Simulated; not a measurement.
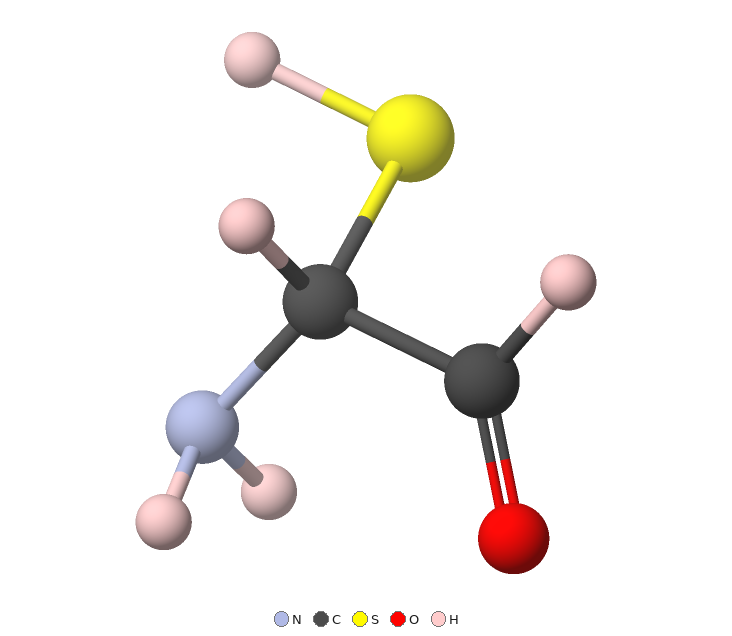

Computed geometry: PBE0-D4/def2-TZVP optimisation. No frequency run is at hand to confirm it as a minimum.

Draw it as a skeletal formula.

SMILES: N[C@H](S)C=O

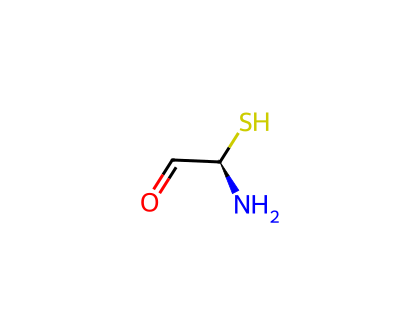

The PBE0-D4/def2-TZVP relaxation behind this (10 atoms in its input) took 41 s of wall time on 4 threads of AMD EPYC 7B13. The host was shared with other jobs. The program was a development build.
